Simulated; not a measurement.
# Gap against strain: (7,0) GaN nanotube

How it was computed: unnamed code, plane waves with PAW datasets, PBE, Fermi-Dirac smearing of 0.05 eV, no spin-orbit coupling. The period is scaled from its relaxed value of 5.516 Å and the atoms relax, within the symmetry of the start, at each strain ε (in %); gaps, in eV, are read on a band path.

```
period (Å)  energy (eV a cell)  place of the conduction minimum (Γ = 0, Z = 1)   ε    gap
     5.295              +0.588                                            0.00  −4  1.938
     5.405              +0.150                                            0.00  −2      2
     5.516               0.000                                            0.00   0  1.926
     5.626              +0.154                                            0.00   2  1.804
     5.736              +0.615                                            0.00   4  1.648
```

One run is withheld: period (Å) = 5.846, with ε = 6. Fit a straight line gap = a + b × ε to the 5 rows shown and predict it.

**Fit.** The means are 0 for ε and 1.863 for gap. The sum of products of deviations is −1.548 and the sum of squares in ε is 40, so b = −1.548 / 40 = −0.03869 and a = 1.863 − (−0.03869) × 0 = 1.863. The residuals' standard deviation, with 3 degrees of freedom, is σ = 0.077.

**Prediction.** gap = 1.863 + (−0.03869) × 6 = 1.631. The run gave 1.47, so the prediction less the run is +0.16. The standard error of a prediction there, σ√(1 + 1/5 + (6 − 0)²/40), is 0.11, and the miss is 1.4 times that, for a point outside the fitted range. With so few rows σ is itself uncertain.

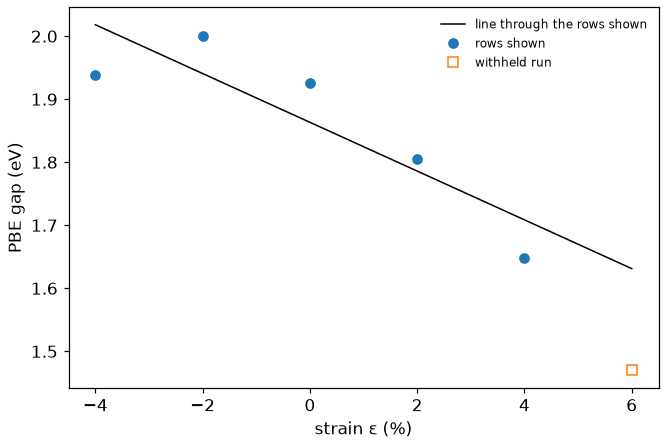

The fitted line, the rows shown and the withheld run.

The gap does not move one way: it turns somewhere between ε = -4 and 0 %, and the true extreme can lie between the rows, beyond the values shown.

Caveats: Kohn-Sham gaps of a wire among periodic images, which in a check on one flat ribbon (7 Å apart) lowered the gap by 0.2 eV and flattened the slope; the slope b × 100 is a mean deformation potential of the gap, in eV per unit strain. Between neighbouring runs it lies between −8.9 and 3.1 eV, so a bend, a kink or scatter between runs makes one line a rough account. The unstrained row comes from a denser mesh than the others, which shifts its energy a little. Series of this kind are told only where this holds: a gap at every strain (compound wires with polar facets were set aside first). 88 of 101 did.

Measured cost of this study's runs, whether or not they are used above (PBE, GaN, 28 atoms, cutoff 420 eV), all on 4 threads of Arm Neoverse N1, shared host:

| run | k-mesh | runs | wall time |
| --- | --- | --- | --- |
| cell relaxation | 1×1×15 | 1 | 6.5 min |
| SCF, bands and DOS | 1×1×15 | 1 | 14 min |
| relaxation of atoms and bands | 1×1×12 | 2 | 15 min each |
| relaxation of atoms and bands | 1×1×11 | 3 | 15 to 16 min each |

[Logs are printed without paths, hosts, clocks, repeated set-up lines and the standing remarks that a program may print on its own settings, such as how far it seeks lower states.]
